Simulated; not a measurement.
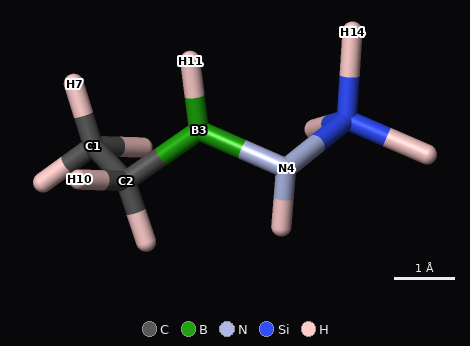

Figure 1. The input geometry (stick view, seen at a tilt; atoms are numbered from 1 in the order of the input).

**Geometry relaxation, with input and output: C2H10BNSi (part 1 of 2)**

The run: geometry relaxation of C2H10BNSi. Method and program: RKS B3LYP-D4/def2-SVP.

It belongs to a series of runs on one base structure; here: end point A relaxed. Figures and captions count atoms from 1; the log counts them from 0 in places.

Input file:
```yaml
crystal:
  periodic: [false, false, false]
  atoms:
    - { symbol: C, position_ang: [-1.7017, -1.0664, -0.5181] }
    - { symbol: C, position_ang: [-0.2724, -1.3155, -0.7402] }
    - { symbol: B, position_ang: [0.5781, -0.6457, 0.4034] }
    - { symbol: "N", position_ang: [1.7328, 0.4283, 0.1029] }
    - { symbol: Si, position_ang: [1.1011, 1.9423, 0.8292] }
    - { symbol: H, position_ang: [-2.3386, -1.48, -1.3448] }
    - { symbol: H, position_ang: [-2.0692, -1.4333, 0.4458] }
    - { symbol: H, position_ang: [-1.8993, 0.0911, -0.5585] }
    - { symbol: H, position_ang: [0.0479, -0.9032, -1.6878] }
    - { symbol: H, position_ang: [-0.0995, -2.4089, -0.7042] }
    - { symbol: H, position_ang: [0.4293, -0.9887, 1.5577] }
    - { symbol: H, position_ang: [1.6992, 0.5833, -0.9089] }
    - { symbol: H, position_ang: [2.0102, 3.0455, 0.5206] }
    - { symbol: H, position_ang: [0.9811, 1.8037, 2.324] }
    - { symbol: H, position_ang: [-0.2209, 2.2967, 0.3081] }
basis:
  gaussian: { orbitals: def2-SVP }
hamiltonian:
  xc: b3lyp
  dispersion: d4
relax:
  f_tol: 0.02
  max_steps: 50
```

Run on 2 threads of Intel Xeon (Sapphire Rapids), 16 GiB of memory available, shared host.

Launch command:
```bash
dft run input.yaml --threads 2 --pin off --max-ram 3072MiB --backend cpu --events-out ev --progress --plain --runs-dir out
```

The program's output:
```
The last accepted step is kept in [file] (removed where the run ends without a failure and the disk answers)
Engine: dft, x86_64-unknown-linux-gnu
Functional definition: B3LYP
  parameter a0 = 0.2
  parameter ax = 0.72
  parameter ac = 0.81
  exchange = (1 - a0 - ax)*slater_x + ax*b88_x + a0*exact_x
  correlation = (1 - ac)*vwn_rpa_c + ac*lyp_c
1377 factors; integrals over basis functions are off by at most 4.5e-4 eV
mean field evaluation 1: about -12266.0846 eV, gradient 6.7e1 eV
mean field evaluation 2: about -12252.5012 eV, gradient 9.8e1 eV
mean field evaluation 4: about -12276.5069 eV, gradient 5.8e0 eV
mean field evaluation 8: about -12276.6106 eV, gradient 6.3e-2 eV
mean field evaluation 16: about -12276.6106 eV, gradient 4.5e-5 eV
mean field -12276.61058405 eV, -451.1571175782 hartree, gradient 4.5e-5 eV, S^2 0.000000; 0 other end points of the search recorded, 0 dependent functions left out
the calculation of the forces begins
reference -12276.61086529 eV, -451.1571279137 hartree; 24, 24 occupied and 100, 100 virtual orbitals, 1377 factors
relax step   1: F+E_penalty+E_count = -12277.07862893 eV  Δ(F+E_penalty+E_count) = +0.000e0 eV  max|allowed force component| = 3.786e0 eV/Å  Δτ_max = 0.0000 Å  (25 SCF iters, accepted)
these checks for a lower state are left out or cut short: starts, cluster_reference, orbital_swaps, neighbouring_geometries, increment
1377 factors; integrals over basis functions are off by at most 4.6e-4 eV
mean field -12277.25491643 eV, -451.1807963564 hartree, gradient 1.8e-5 eV, S^2 0.000000; 0 other end points of the search recorded, 0 dependent functions left out
[... from here on the field's lines of each further geometry are left out, up to the last ...]
relax step   2: F+E_penalty+E_count = -12277.71817638 eV  Δ(F+E_penalty+E_count) = -6.395e-1 eV  max|allowed force component| = 2.322e0 eV/Å  Δτ_max = 0.1517 Å  (28 SCF iters, accepted)
relax step   3: F+E_penalty+E_count = -12277.97078143 eV  Δ(F+E_penalty+E_count) = -2.526e-1 eV  max|allowed force component| = 1.798e0 eV/Å  Δτ_max = 0.1937 Å  (29 SCF iters, accepted)
relax step   4: F+E_penalty+E_count = -12278.10684803 eV  Δ(F+E_penalty+E_count) = -1.361e-1 eV  max|allowed force component| = 7.351e-1 eV/Å  Δτ_max = 0.2000 Å  (27 SCF iters, accepted)
relax step   5: F+E_penalty+E_count = -12278.18756606 eV  Δ(F+E_penalty+E_count) = -8.072e-2 eV  max|allowed force component| = 2.729e-1 eV/Å  Δτ_max = 0.1950 Å  (28 SCF iters, accepted)
relax step   6: F+E_penalty+E_count = -12278.23959508 eV  Δ(F+E_penalty+E_count) = -5.203e-2 eV  max|allowed force component| = 1.846e-1 eV/Å  Δτ_max = 0.2000 Å  (27 SCF iters, accepted)
relax step   7: F+E_penalty+E_count = -12278.27207780 eV  Δ(F+E_penalty+E_count) = -3.248e-2 eV  max|allowed force component| = 2.518e-1 eV/Å  Δτ_max = 0.1998 Å  (27 SCF iters, accepted)
relax step   8: F+E_penalty+E_count = -12278.28474277 eV  Δ(F+E_penalty+E_count) = -1.266e-2 eV  max|allowed force component| = 3.674e-1 eV/Å  Δτ_max = 0.1948 Å  (26 SCF iters, accepted)
relax step   9: F+E_penalty+E_count = -12278.29340986 eV  Δ(F+E_penalty+E_count) = -8.667e-3 eV  max|allowed force component| = 1.193e-1 eV/Å  Δτ_max = 0.0568 Å  (28 SCF iters, accepted)
relax step  10: F+E_penalty+E_count = -12278.29864024 eV  Δ(F+E_penalty+E_count) = -5.230e-3 eV  max|allowed force component| = 4.963e-2 eV/Å  Δτ_max = 0.0743 Å  (28 SCF iters, accepted)
relax step  11: F+E_penalty+E_count = -12278.30203532 eV  Δ(F+E_penalty+E_count) = -3.395e-3 eV  max|allowed force component| = 8.197e-2 eV/Å  Δτ_max = 0.1037 Å  (27 SCF iters, accepted)
relax step  12: F+E_penalty+E_count = -12278.30378952 eV  Δ(F+E_penalty+E_count) = -1.754e-3 eV  max|allowed force component| = 8.873e-2 eV/Å  Δτ_max = 0.0858 Å  (27 SCF iters, accepted)
relax step  13: F+E_penalty+E_count = -12278.30584446 eV  Δ(F+E_penalty+E_count) = -2.055e-3 eV  max|allowed force component| = 7.631e-2 eV/Å  Δτ_max = 0.0476 Å  (28 SCF iters, accepted)
relax step  14: F+E_penalty+E_count = -12278.30892743 eV  Δ(F+E_penalty+E_count) = -3.083e-3 eV  max|allowed force component| = 7.181e-2 eV/Å  Δτ_max = 0.1028 Å  (26 SCF iters, accepted)
relax step  15: F+E_penalty+E_count = -12278.30916196 eV  Δ(F+E_penalty+E_count) = -2.345e-4 eV  max|allowed force component| = 1.184e-1 eV/Å  Δτ_max = 0.1072 Å  (27 SCF iters, accepted)
relax step  16: F+E_penalty+E_count = -12278.31061037 eV  Δ(F+E_penalty+E_count) = -1.448e-3 eV  max|allowed force component| = 7.815e-2 eV/Å  Δτ_max = 0.0136 Å  (22 SCF iters, accepted)
relax step  17: F+E_penalty+E_count = -12278.31125108 eV  Δ(F+E_penalty+E_count) = -6.407e-4 eV  max|allowed force component| = 7.233e-2 eV/Å  Δτ_max = 0.0344 Å  (28 SCF iters, accepted)
relax step  18: F+E_penalty+E_count = -12278.31197166 eV  Δ(F+E_penalty+E_count) = -7.206e-4 eV  max|allowed force component| = 1.211e-2 eV/Å  Δτ_max = 0.0273 Å  (29 SCF iters, accepted)
relax step  19: F+E_penalty+E_count = -12278.31242006 eV  Δ(F+E_penalty+E_count) = -4.484e-4 eV  max|allowed force component| = 2.455e-2 eV/Å  Δτ_max = 0.0550 Å  (27 SCF iters, accepted)
relax step  20: F+E_penalty+E_count = -12278.31267837 eV  Δ(F+E_penalty+E_count) = -2.583e-4 eV  max|allowed force component| = 4.385e-2 eV/Å  Δτ_max = 0.0606 Å  (28 SCF iters, accepted)
relax step  21: F+E_penalty+E_count = -12278.31289707 eV  Δ(F+E_penalty+E_count) = -2.187e-4 eV  max|allowed force component| = 2.403e-2 eV/Å  Δτ_max = 0.0161 Å  (22 SCF iters, accepted)
relax step  22: F+E_penalty+E_count = -12278.31305917 eV  Δ(F+E_penalty+E_count) = -1.621e-4 eV  max|allowed force component| = 1.273e-2 eV/Å  Δτ_max = 0.0371 Å  (27 SCF iters, accepted)
the calculation of the forces begins
reference -12277.87338231 eV, -451.2035245583 hartree; 24, 24 occupied and 100, 100 virtual orbitals, 1377 factors
relax step  23: F+E_penalty+E_count = -12278.31312687 eV  Δ(F+E_penalty+E_count) = -6.771e-5 eV  max|allowed force component| = 1.219e-2 eV/Å  Δτ_max = 0.0309 Å  (29 SCF iters, accepted)
```

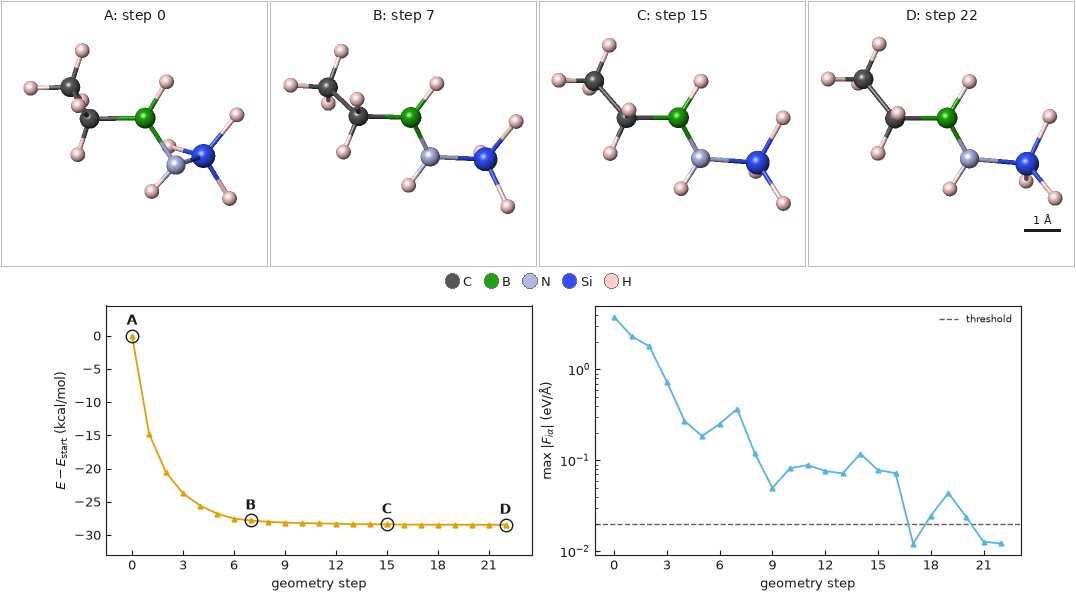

Figure 2. Frames of the relaxation (ball-and-stick view, seen at an oblique angle) above the curves, on which the letters mark them (the first geometry is step 0 here and step 1 in the log).

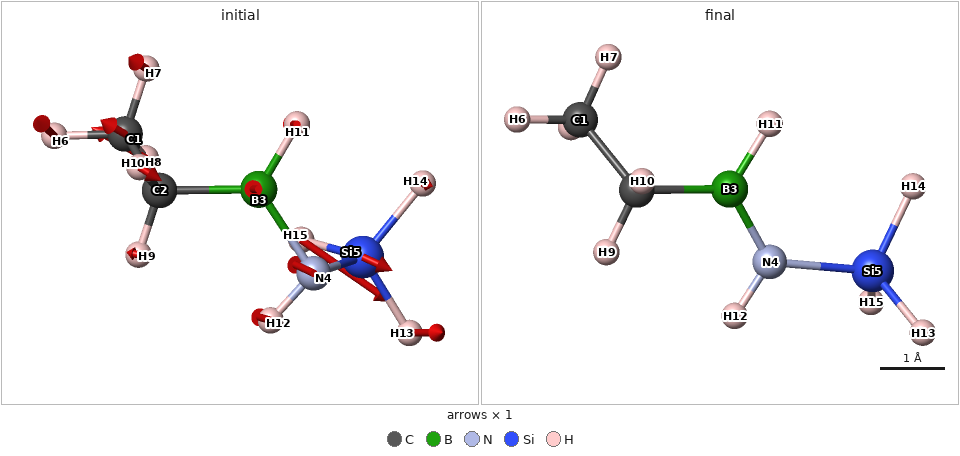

Figure 3. Before (left) and after (right) the relaxation, at one scale (ball-and-stick view, seen at an oblique angle). The red arrows give the displacements, at true length. The largest move after the best rigid fit is that of H15, 1.75 Å. Largest moves by element: H 1.75 Å, N 0.98 Å, B 0.62 Å, C 0.59 Å, Si 0.53 Å. Among the contacts that change: B3–N4 1.605 → 1.410 Å, C1–H8 1.175 → 1.103 Å, C1–C2 1.468 → 1.537 Å, N4–Si5 1.794 → 1.761 Å. Among the angles that change: B3–N4–Si5 103.6° → 127.8°, Si5–N4–H12 105.1° → 116.2°, B3–N4–H12 105.2° → 116.0°. After 22 geometry steps the energy has fallen by 28.5 kcal/mol. The largest force component goes from 3.8 to 0.012 eV/Å. (Atoms are counted from 1 in the order of the input.)

```
1377 factors; integrals over basis functions are off by at most 6.6e-4 eV
mean field -12277.87308896 eV, -451.2035137779 hartree, gradient 1.2e-5 eV, S^2 0.000000; 1 other end points of the search recorded, 0 dependent functions left out
the calculation of the forces begins
reference -12277.87338231 eV, -451.2035245583 hartree; 24, 24 occupied and 100, 100 virtual orbitals, 1377 factors
Total energy: -12278.31342022 eV, -451.2196956534 hartree
Atom 0 at    -1.808096    -1.643779    -0.682963 Å, force    -0.000367    -0.001908    -0.002152 eV/Å
Atom 1 at    -0.325691    -1.254027    -0.802549 Å, force     0.004301     0.000613     0.001000 eV/Å
Atom 2 at     0.153660    -0.220016     0.290518 Å, force    -0.012192     0.006448     0.003490 eV/Å
Atom 3 at     0.878625     0.946727    -0.028701 Å, force     0.002361    -0.001017    -0.009701 eV/Å
Atom 4 at     1.496205     2.170111     1.076871 Å, force     0.005282    -0.003766     0.004822 eV/Å
Atom 5 at    -2.094056    -2.415832    -1.416113 Å, force     0.000257    -0.000141    -0.000016 eV/Å
Atom 6 at    -2.037882    -2.037681     0.320557 Å, force     0.000911    -0.000800     0.002493 eV/Å
Atom 7 at    -2.468777    -0.776293    -0.848277 Å, force    -0.001425     0.003189    -0.000215 eV/Å
Atom 8 at    -0.106107    -0.897194    -1.826409 Å, force    -0.001149    -0.000471    -0.002355 eV/Å
Atom 9 at     0.292236    -2.164467    -0.665995 Å, force     0.001462    -0.005071    -0.000780 eV/Å
Atom 10 at    -0.094936    -0.421310     1.461430 Å, force     0.003523    -0.002010     0.001385 eV/Å
Atom 11 at     1.068755     1.098151    -1.019327 Å, force     0.000604     0.001045     0.001819 eV/Å
Atom 12 at     2.982193     2.273604     0.968564 Å, force    -0.002053     0.002645    -0.000823 eV/Å
Atom 13 at     1.113417     1.780471     2.457770 Å, force    -0.002402     0.004026    -0.000943 eV/Å
Atom 14 at     0.928553     3.510735     0.743824 Å, force     0.000886    -0.002782     0.001975 eV/Å
Dipole moment:     0.109708     0.118685    -0.204251 e Å
```

Trajectory as extended XYZ (Å, eV, eV/Å), 15 of the 23 frames kept, from step=1 to step=23:
```
15
Properties=species:S:1:pos:R:3:forces:R:3 step=1 energy=-12277.07863
C    -1.7017   -1.0664   -0.5181   -2.4914   2.4143  -0.7797
C    -0.2724   -1.3155   -0.7402    1.8862  -0.3797   0.7691
B     0.5781   -0.6457    0.4034    2.9467   1.3514  -0.6215
N     1.7328    0.4283    0.1029   -3.7857  -1.7059   0.8866
Si    1.1011    1.9423    0.8292    0.6819  -0.6245   0.6929
H    -2.3386   -1.4800   -1.3448    0.2402   0.0783   0.5733
H    -2.0692   -1.4333    0.4458   -0.1268  -0.0802   0.1418
H    -1.8993    0.0911   -0.5585    0.0726  -1.7794   0.2424
H     0.0479   -0.9032   -1.6878    0.1789  -0.0936  -0.8381
H    -0.0995   -2.4089   -0.7042    0.2584   0.0400  -0.2243
H     0.4293   -0.9887    1.5577   -0.0533   0.3514  -0.0224
H     1.6992    0.5833   -0.9089    0.3271  -0.1113  -0.1399
H     2.0102    3.0455    0.5206    0.3541   0.4203  -0.1450
H     0.9811    1.8037    2.3240    0.0657  -0.0630  -0.3187
H    -0.2209    2.2967    0.3081   -0.5547   0.1818  -0.2163
15
Properties=species:S:1:pos:R:3:forces:R:3 step=3 energy=-12277.97078
C    -1.7304   -1.1080   -0.5838   -0.0317  -0.5710   0.1076
C    -0.2226   -1.3870   -0.7703    0.1452  -0.1113   0.0031
B     0.5525   -0.5868    0.3520   -0.4825  -0.8153   0.6326
N     1.4236    0.4598    0.0766    0.2999   1.7982  -0.6742
Si    1.1765    2.0247    0.9330   -0.0549  -0.4064  -0.3221
H    -2.3496   -1.6100   -1.3434    0.0163  -0.0244  -0.0801
H    -2.0867   -1.4598    0.3999    0.0800  -0.0452  -0.0224
H    -1.9732   -0.0460   -0.6226    0.0205   0.4617  -0.1123
H     0.0995   -1.0997   -1.7965   -0.0594   0.0146   0.2390
H    -0.0223   -2.4735   -0.6881   -0.1470   0.0522   0.0358
H     0.3301   -0.7755    1.5500   -0.1481  -0.0641  -0.3860
H     1.5600    0.6127   -0.9365    0.0826  -0.0504   0.4224
H     2.2250    3.0324    0.5583   -0.0684  -0.2348   0.0198
H     1.1585    1.7889    2.3994    0.0507  -0.0162  -0.0133
H    -0.1629    2.5769    0.5011    0.2968   0.0123   0.1502
15
Properties=species:S:1:pos:R:3:forces:R:3 step=4 energy=-12278.10685
C    -1.7325   -1.1471   -0.6202    0.0587  -0.1919   0.1588
C    -0.2132   -1.4100   -0.7400    0.0552  -0.2892  -0.1065
B     0.5370   -0.5648    0.3653   -0.4646  -0.4641   0.0159
N     1.3160    0.5472    0.0276    0.0518   0.7351  -0.3138
Si    1.1888    2.0474    0.9545    0.1509   0.0803  -0.1243
H    -2.3215   -1.6874   -1.3773    0.0500  -0.0657  -0.0626
H    -2.1156   -1.4522    0.3694    0.0516  -0.0188  -0.0421
H    -1.9733   -0.0838   -0.7287   -0.0117   0.2659  -0.0658
H     0.1340   -1.1651   -1.7673   -0.0516   0.0256   0.1796
H    -0.0291   -2.4929   -0.6116   -0.0309   0.0025   0.0316
H     0.3181   -0.7765    1.5463    0.0211   0.0414  -0.1079
H     1.4360    0.6939   -0.9832    0.0163  -0.0389   0.3080
H     2.2980    2.9696    0.5513   -0.0839  -0.0495   0.0511
H     1.2535    1.7511    2.4092    0.0050  -0.0314  -0.0248
H    -0.1182    2.7198    0.6337    0.1821  -0.0012   0.1026
```

The B3LYP-D4/def2-SVP relaxation behind this (15 atoms in its input) needed 63 s (wall time) on 2 threads of Intel Xeon Platinum 8488C (Sapphire Rapids). The machine was shared, so the time is rough. The program was a development build.
